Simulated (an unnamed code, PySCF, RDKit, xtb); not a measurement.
# NaSiCF: a search for the lowest isomer, part 2 of 2

Given the formula NaSiCF and nothing else, which arrangement of the atoms is the most stable in the gas at 400 K, and what are its properties?

xtb, the unnamed code and PySCF; isolated molecules.

**12. Density, orbitals and dipole (PBE0/def2-TZVPD)**

Contents of input.yaml:

```yaml
crystal:
  periodic: [false, false, false]
  atoms:
    - {symbol: C, position_ang: [-0.213629, 1.059472, -0.486251]}
    - {symbol: F, position_ang: [1.076594, -1.858320, -0.488374]}
    - {symbol: Na, position_ang: [-0.339279, 2.198881, 1.471219]}
    - {symbol: Si, position_ang: [0.519163, -0.392322, -0.018660]}
basis:
  gaussian:
    orbitals: def2-TZVPD
magnetization:
  spin_polarized: false
  initial_magnetization: 0
output:
  forces: true
  orbitals: {seedname: orbitals}
hamiltonian:
  xc: pbe0
```

On the command line:

```sh
$ dft run input.yaml --threads 1 --pin off --max-ram 2610MiB --events-out events.jsonl --progress --plain --runs-dir runs
```

Standard output (excerpt; [...] marks lines left out):

```text
Warning: RAYON_NUM_THREADS=1 ignored (pool sized by the plan → 1); use --threads N
Functional definition: PBE0
  name "PBE0"
[...]
997 factors; their error is unknown
[...]
mean field -16036.68272301 eV, -589.3372200165 hartree, gradient 7.7e-5 eV, S^2 0.000000; 0 other end points of the search recorded, 0 dependent functions left out
[...]
reference -16036.68277649 eV, -589.3372219819 hartree; 20, 20 occupied and 135, 135 virtual orbitals, 997 factors
Total energy: -16036.68277649 eV, -589.3372219819 hartree
Atom 0 at    -0.213629     1.059472    -0.486251 Å, force     0.133779    -0.256506     0.104721 eV/Å
Atom 1 at     1.076594    -1.858320    -0.488374 Å, force    -0.262537     0.707084     0.258850 eV/Å
Atom 2 at    -0.339279     2.198881     1.471219 Å, force     0.012156    -0.033176    -0.013186 eV/Å
Atom 3 at     0.519163    -0.392322    -0.018660 Å, force     0.116602    -0.417403    -0.350385 eV/Å
Dipole moment:    -0.197741     0.964709     1.184973 e Å
```

It took 11 s on 1 thread of Intel Xeon at 2.50GHz (Skylake/Cascade Lake), shared host.

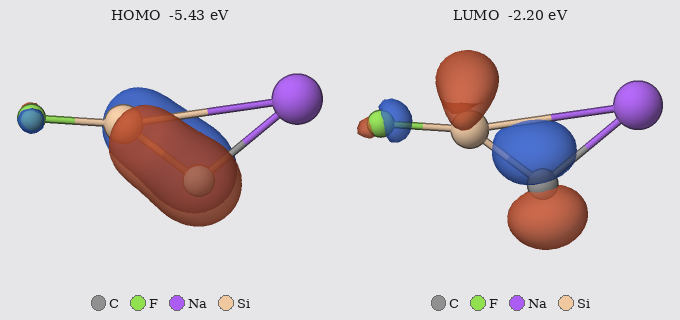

Frontier orbitals of this run, surfaces at ±0.2 Å^-3/2.

**13. Frequencies after a tight-binding relaxation (GFN2-xTB)**

Contents of start.xyz:

```xyz
4
c053a
C     -0.213629     1.059472    -0.486251
F      1.076594    -1.858320    -0.488374
Na    -0.339279     2.198881     1.471219
Si     0.519163    -0.392322    -0.018660
```

On the command line:

```sh
$ xtb start.xyz --gfn 2 --ohess tight
```

Standard output (excerpt; [...] marks lines left out):

```text
* xtb version 6.7.1
[...]
          :  # basis functions                  22          :
[...]
          :  # electrons                        16          :
[...]
          :  Hamiltonian                  GFN2-xTB          :
[...]
          :  net charge                          0          :
          :  unpaired electrons                  0          :
[...]
   *** convergence criteria satisfied after 19 iterations ***
[...]
   *** GEOMETRY OPTIMIZATION CONVERGED AFTER 12 ITERATIONS ***
[...]
   *** convergence criteria satisfied after 3 iterations ***
[...]
         ::                     SUMMARY                     ::
         :::::::::::::::::::::::::::::::::::::::::::::::::::::
         :: total energy              -8.707801653721 Eh    ::
         :: gradient norm              0.000162298934 Eh/a0 ::
         :: HOMO-LUMO gap              1.020911339410 eV    ::
         ::.................................................::
         :: SCC energy                -8.767101647320 Eh    ::
         :: -> isotropic ES            0.041940073769 Eh    ::
         :: -> anisotropic ES          0.010124997096 Eh    ::
         :: -> anisotropic XC         -0.015771181395 Eh    ::
         :: -> dispersion             -0.001799831207 Eh    ::
         :: repulsion energy           0.059299993599 Eh    ::
         :: add. restraining           0.000000000000 Eh    ::
         :: total charge               0.000000000000 e     ::
         :::::::::::::::::::::::::::::::::::::::::::::::::::::
[...]
         8        2.0000           -0.2675327              -7.2799 (HOMO)
         9                         -0.2300150              -6.2590 (LUMO)
[...]
     #   Z          covCN         q      C6AA      α(0)
     1   6 C        1.634    -0.410    45.548    10.967
     2   9 F        0.705    -0.286    12.179     4.121
     3  11 Na       1.416     0.409    72.002    27.463
     4  14 Si       2.262     0.288   187.740    29.467
[...]
molecular dipole:
                 x           y           z       tot (Debye)
 q only:       -0.303       1.406       1.649
   full:        0.218       0.362       1.956       5.087
molecular quadrupole (traceless):
[...]
          | TOTAL ENERGY               -8.707801653617 Eh   |
          | TOTAL ENTHALPY             -8.695227659910 Eh   |
          | TOTAL FREE ENERGY          -8.730852421091 Eh   |
          | GRADIENT NORM               0.000162583643 Eh/α |
[...]
```

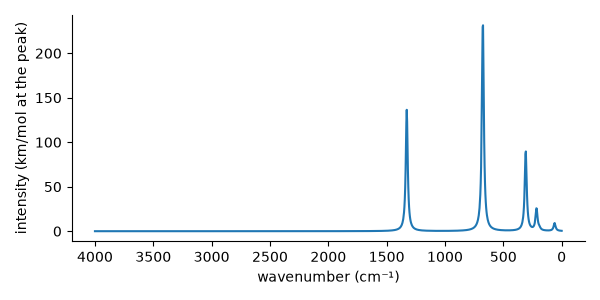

Harmonic infrared spectrum, unscaled, lines broadened by 10 cm⁻¹.

**14. Electronic excitations (TD-PBE0/def2-SVPD)**

An in-house driver calls PySCF's response routines at TD-PBE0/def2-SVPD; it has no typed input.

Standard output:

```text
coarse grid: 5424 points
cycle   1  E = -588.7944649525  dE =  2.581e-01  |g| = 7.228e-01  |ddm| = 2.361e+00
cycle   2  E = -587.8327718186  dE =  9.617e-01  |g| = 1.569e+00  |ddm| = 2.645e+00
cycle   3  E = -588.8728266721  dE = -1.040e+00  |g| = 5.159e-01  |ddm| = 2.424e+00
cycle   4  E = -588.9491372223  dE = -7.631e-02  |g| = 6.813e-02  |ddm| = 4.190e-01
cycle   5  E = -588.9508109423  dE = -1.674e-03  |g| = 3.045e-02  |ddm| = 1.464e-01
cycle   6  E = -588.9511409503  dE = -3.300e-04  |g| = 1.422e-02  |ddm| = 4.668e-02
cycle   7  E = -588.9512086370  dE = -6.769e-05  |g| = 5.873e-03  |ddm| = 1.598e-02
cycle   8  E = -588.9512239216  dE = -1.528e-05  |g| = 7.759e-04  |ddm| = 9.763e-03
cycle   9  E = -588.9512243051  dE = -3.836e-07  |g| = 1.571e-04  |ddm| = 2.375e-03
final grid: 46056 points
cycle  10  E = -589.0159475949  dE =  1.863e-07  |g| = 5.004e-03  |ddm| = 1.628e-02
cycle  11  E = -589.0158585200  dE =  8.907e-05  |g| = 1.692e-02  |ddm| = 2.144e-02
cycle  12  E = -589.0159558054  dE = -9.729e-05  |g| = 4.773e-04  |ddm| = 1.711e-02
cycle  13  E = -589.0159558755  dE = -7.015e-08  |g| = 1.511e-04  |ddm| = 7.108e-04
cycle  14  E = -589.0159558805  dE = -4.915e-09  |g| = 4.823e-05  |ddm| = 1.509e-04
cycle  15  E = -589.0159558811  dE = -6.410e-10  |g| = 1.472e-05  |ddm| = 8.094e-05
converged SCF energy = -589.0159558811

Static polarisability (au): isotropic 71.086, principal 60.742 65.713 86.803

Singlet excitations
state   eV       nm        f      main configurations
  1   1.4522    853.8   0.00865   H->L 0.98
  2   2.0866    594.2   0.01081   H-1->L 0.94
  3   3.0211    410.4   0.00965   H->L+1 0.98
  4   3.6689    337.9   0.13950   H-1->L+1 0.96
  5   3.9592    313.2   0.04030   H-2->L 0.70, H->L+4 0.24
  6   4.5329    273.5   0.00212   H->L+2 0.94
  7   4.7307    262.1   0.01254   H-1->L+4 0.86, H-1->L+3 0.12
  8   4.7543    260.8   0.04786   H->L+3 0.83, H-1->L+2 0.08

Triplet excitations (Tamm-Dancoff, eV): 0.7268 1.0881 2.2965
```

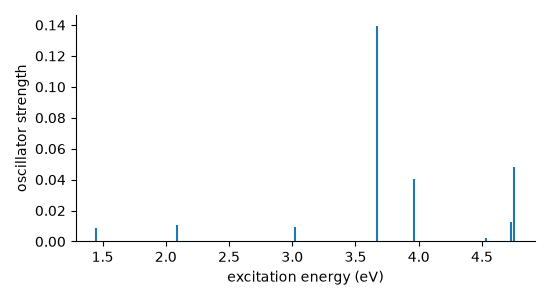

Vertical excitations as sticks.

The roots found:

```csv
excited state,energy (eV),strength
1,1.452,0.0086
2,2.087,0.0108
3,3.021,0.0097
4,3.669,0.1395
5,3.959,0.0403
6,4.533,0.0021
7,4.731,0.0125
8,4.754,0.0479
```

**15. NMR shieldings (GIAO PBE0/pcSseg-1)**

An in-house driver calls PySCF's response routines at GIAO PBE0/pcSseg-1; it has no typed input.

Standard output:

```text
coarse grid: 5424 points
cycle   1  E = -589.0433744481  dE =  2.798e-01  |g| = 7.627e-01  |ddm| = 1.999e+00
cycle   2  E = -588.1361032954  dE =  9.073e-01  |g| = 1.573e+00  |ddm| = 2.307e+00
cycle   3  E = -589.1090365194  dE = -9.729e-01  |g| = 5.839e-01  |ddm| = 2.187e+00
cycle   4  E = -589.2018740682  dE = -9.284e-02  |g| = 7.779e-02  |ddm| = 4.112e-01
cycle   5  E = -589.2044064212  dE = -2.532e-03  |g| = 2.782e-02  |ddm| = 1.490e-01
cycle   6  E = -589.2046644050  dE = -2.580e-04  |g| = 1.325e-02  |ddm| = 3.802e-02
cycle   7  E = -589.2047220315  dE = -5.763e-05  |g| = 4.859e-03  |ddm| = 1.257e-02
cycle   8  E = -589.2047323313  dE = -1.030e-05  |g| = 1.019e-03  |ddm| = 7.896e-03
cycle   9  E = -589.2047328981  dE = -5.668e-07  |g| = 1.177e-04  |ddm| = 2.402e-03
final grid: 46056 points
cycle  10  E = -589.2340030909  dE = -6.950e-06  |g| = 4.799e-03  |ddm| = 9.820e-03
cycle  11  E = -589.2339485554  dE =  5.454e-05  |g| = 1.354e-02  |ddm| = 1.615e-02
cycle  12  E = -589.2340080648  dE = -5.951e-05  |g| = 2.010e-03  |ddm| = 1.408e-02
cycle  13  E = -589.2340090447  dE = -9.799e-07  |g| = 2.751e-04  |ddm| = 1.680e-03
cycle  14  E = -589.2340090552  dE = -1.055e-08  |g| = 6.870e-05  |ddm| = 1.657e-04
cycle  15  E = -589.2340090562  dE = -9.546e-10  |g| = 1.141e-05  |ddm| = 7.117e-05
converged SCF energy = -589.2340090562

GIAO shielding tensors (ppm)
atom      isotropic    diamagn.    paramagn.     s11        s22        s33       span
  0 C      -82.592     261.556    -344.149   -221.188   -206.603    180.013    401.201
  1 F      289.986     473.283    -183.296     86.117    191.672    592.170    506.052
  2 Na     563.301     628.905     -65.603    514.122    549.429    626.353    112.231
  3 Si     538.910     881.448    -342.538    182.420    350.187   1084.124    901.704
```

Isotropic shieldings (absolute, not shifts):

```csv
atoms,shielding (ppm)
C1,-82.6
F2,290.0
Na3,563.3
Si4,538.9
```

**16. The cation at the same geometry (PBE0/def2-TZVPD)**

input.yaml, as its differences from that of step 12:

```diff
@@ -10,8 +10,6 @@
     orbitals: def2-TZVPD
+total_charge: 1
 magnetization:
-  spin_polarized: false
-  initial_magnetization: 0
-output:
-  forces: true
-  orbitals: {seedname: orbitals}
+  spin_polarized: true
+  initial_magnetization: 1
 hamiltonian:
```

On the command line:

```sh
$ dft run input.yaml --threads 1 --pin off --max-ram 2610MiB --events-out events.jsonl --progress --plain --runs-dir runs
```

Standard output:

```text
Warning: RAYON_NUM_THREADS=1 ignored (pool sized by the plan → 1); use --threads N
[... 2 set-up lines as earlier in the session ...]
  parameter a = 0.25
  parameter kappa = 0.804
  parameter beta = 0.06672455060314922
  exchange = (1 - a)*pbe_x(kappa = kappa, mu = beta*pi^2/3) + a*exact_x
  correlation = pbe_c(beta = beta)
997 factors; their error is unknown
mean field evaluation 1: about -16013.7817 eV, gradient 6.5e1 eV
mean field evaluation 2: about -15968.3165 eV, gradient 1.2e2 eV
mean field evaluation 4: about -16029.1951 eV, gradient 4.2e0 eV
mean field evaluation 8: about -16029.2916 eV, gradient 1.6e-1 eV
mean field evaluation 16: about -16029.3134 eV, gradient 1.7e-1 eV
mean field evaluation 32: about -16029.2198 eV, gradient 1.6e0 eV
mean field -16029.35617010 eV, -589.0679741635 hartree, gradient 2.6e-5 eV, S^2 0.923810; 6 other end points of the search recorded, 0 dependent functions left out
reference -16029.35620686 eV, -589.0679755142 hartree; 20, 19 occupied and 135, 136 virtual orbitals, 997 factors
Total energy: -16029.35620686 eV, -589.0679755142 hartree
```

Run time: 57 s. Hardware: 1 thread of Intel Xeon at 2.50GHz (Skylake/Cascade Lake), shared host; peak memory 0.52 GiB.

Difference from the parent: 7.33 eV.

**17. The anion at the same geometry (PBE0/def2-TZVPD)**

input.yaml, as its differences from that of step 16:

```diff
@@ -10,3 +10,4 @@
     orbitals: def2-TZVPD
-total_charge: 1
+scf:
+  lower_state_search: "off"
 magnetization:
@@ -15,2 +16,3 @@
 hamiltonian:
-  xc: pbe0
+  xc: {name: PBE0}
+total_charge: -1
```

On the command line:

```sh
$ dft run input.yaml --threads 1 --pin off --max-ram 2610MiB --events-out events.jsonl --progress --plain --runs-dir runs
```

Standard output (excerpt; [...] marks lines left out):

```text
Warning: RAYON_NUM_THREADS=1 ignored (pool sized by the plan → 1); use --threads N
[... 2 set-up lines as earlier in the session ...]
[...]
997 factors; their error is unknown
[...]
mean field -16037.54929415 eV, -589.3690659186 hartree, gradient 6.2e-6 eV, S^2 0.847108; 0 other end points of the search recorded, 0 dependent functions left out
reference -16037.54933590 eV, -589.3690674529 hartree; 21, 20 occupied and 134, 135 virtual orbitals, 997 factors
Total energy: -16037.54933590 eV, -589.3690674529 hartree
Checks for a lower state left out: stability, starts, cluster_reference, orbital_swaps, neighbouring_geometries, increment
```

Run time: 14 s. Hardware: 1 thread of Intel Xeon at 2.50GHz (Skylake/Cascade Lake), shared host.

Parent less the species with the added electron: 0.87 eV.

**18. The triplet at the same geometry (PBE0/def2-TZVPD)**

input.yaml, as its differences from that of step 17:

```diff
@@ -10,9 +10,6 @@
     orbitals: def2-TZVPD
-scf:
-  lower_state_search: "off"
 magnetization:
   spin_polarized: true
-  initial_magnetization: 1
+  initial_magnetization: 2
 hamiltonian:
   xc: {name: PBE0}
-total_charge: -1
```

On the command line:

```sh
$ dft run input.yaml --threads 1 --pin off --max-ram 2610MiB --events-out events.jsonl --progress --plain --runs-dir runs
```

Standard output (excerpt; [...] marks lines left out):

```text
Warning: RAYON_NUM_THREADS=1 ignored (pool sized by the plan → 1); use --threads N
[... 7 set-up lines as earlier in the session ...]
997 factors; their error is unknown
mean field evaluation 1: about -16026.8020 eV, gradient 4.2e1 eV
mean field evaluation 2: about -15984.2699 eV, gradient 7.1e1 eV
mean field evaluation 4: about -16035.4661 eV, gradient 1.1e1 eV
mean field evaluation 8: about -16035.9130 eV, gradient 2.1e-1 eV
mean field evaluation 16: about -16035.9575 eV, gradient 1.2e-3 eV
mean field evaluation 32: about -16035.8630 eV, gradient 5.6e-1 eV
mean field -16035.95753913 eV, -589.3105700006 hartree, gradient 1.3e-5 eV, S^2 2.013874; 4 other end points of the search recorded, 0 dependent functions left out
reference -16035.95759295 eV, -589.3105719784 hartree; 21, 19 occupied and 134, 136 virtual orbitals, 997 factors
Total energy: -16035.95759295 eV, -589.3105719784 hartree
```

Run time: 45 s. Hardware: 1 thread of Intel Xeon at 2.50GHz (Skylake/Cascade Lake), shared host; peak memory 0.52 GiB.

It lies 0.73 eV above the singlet.

**19. Stability of the closed-shell solution (PBE0/def2-SVP)**

Contents of input.xyz:

```xyz
4
CFNaSi
C     -0.213629     1.059472    -0.486251
F      1.076594    -1.858320    -0.488374
Na    -0.339279     2.198881     1.471219
Si     0.519163    -0.392322    -0.018660
```

Contents of job.py:

```python
# F[Si]1=[C+][Na-]1
from pyscf import gto, dft

mol = gto.M(
    atom='input.xyz',
    verbose=3,
    charge=0,
    basis='def2-svp',
    max_memory=1860,
)

calc0 = dft.RKS(mol)
calc0.xc = 'pbe0'
calc0 = calc0.density_fit(auxbasis='def2-universal-jkfit')
calc0.max_cycle = 100
calc0.grids.level = 3
calc0.kernel()
if not calc0.converged:
    calc0 = calc0.newton().run(calc0.mo_coeff, calc0.mo_occ)

etot = calc0.e_tot
print(f'total energy: {etot:.8f} hartree')
mo_i, mo_e, stable_i, stable_e = calc0.stability(internal=True, external=True, return_status=True)
print('stable: internal', stable_i, 'external', stable_e)
```

On the command line:

```sh
$ OMP_NUM_THREADS=1 python job.py
```

Standard output:

```text
converged SCF energy = -589.000628766978
total energy: -589.00062877 hartree
<class 'pyscf.df.df_jk.DFRKS'> wavefunction is stable in the internal stability analysis
<class 'pyscf.df.df_jk.DFRKS'> wavefunction is stable in the real -> complex stability analysis
<class 'pyscf.df.df_jk.DFRKS'> wavefunction has an RHF/RKS -> UHF/UKS instability
stable: internal True external False
```

The stability test flags a direction of broken symmetry, so one determinant of this kind may describe the structure poorly.

**20. Outcome**

What follows sums up all 2 parts.

| quantity | value |
| --- | --- |
| lowest structure found | [F][Si]1[C][Na]1 ‡, singlet, Cs |
| next finalist | [F][C]1[Na][Si]1 ‡, singlet, 0.9 kcal/mol higher in G |
| share at equilibrium, among the finalists | 75.9 % |
| funnel | 13 starts, 6 minima at GFN2-xTB, 7 screening runs, 3 relaxed, 2 ranked |
| harmonic wavenumbers, lowest and highest (B3LYP-D3(BJ)/def2-SVP) | 81 and 1099 cm⁻¹ |
| rotational constants, same geometry | 1.003, 0.0667, 0.06254 cm⁻¹ |
| dipole moment (PBE0/def2-TZVPD) | 7.40 D |
| HOMO energy (PBE0/def2-TZVPD) | -5.43 eV |
| LUMO energy (PBE0/def2-TZVPD) | -2.20 eV |
| HOMO–LUMO gap (PBE0/def2-TZVPD) | 3.23 eV |
| lowest excitation (TD-PBE0/def2-SVPD) | 1.45 eV (f = 0.009) |
| strongest of the states computed, same level | 3.67 eV (f = 0.140) |
| lowest triplet excitation, same level, Tamm-Dancoff | 0.73 eV |
| vertical ionisation energy | 7.33 eV |
| vertical electron affinity | 0.87 eV |
| vertical triplet less singlet | +0.73 eV |

What this shows: The search ends on `[F][Si]1[C][Na]1` ‡. Its margin of 0.9 kcal/mol is inside the likely error of CCSD(T)/def2-TZVPP with harmonic terms (about 2 kcal/mol), so the order of the first two is not settled. The thermal terms turn the order: in electronic energy alone `[F][C]1[Na][Si]1` ‡ is lowest. GFN2-xTB and r2SCAN-D4/def2-SVP already put its bonding pattern lowest among the structures in one piece; HF/STO-3G, B3LYP-D3(BJ)/def2-SVP, HF/def2-TZVPP and MP2/def2-TZVPP favour the singlet [F][C]1[Na][Si]1 ‡. A large T1 diagnostic among the finalists warns that one reference determinant may not suffice. It concerns: the winner. One minimum inside the window was never screened. The stability test flags a direction of broken symmetry, so one determinant of this kind may describe the structure poorly. Lowest found is not proven lowest: the search is finite, and each finalist counts with one conformer. Bonds to the alkali or alkaline-earth atom are largely ionic, and its place along soft bends is ill-defined. The lowest isomer need not be the one that is made and kept in a bottle, which depends on barriers.

‡ marks the bonded skeleton alone, with all bonds drawn single: no Lewis structure was assigned that passes a check against the bond lengths.
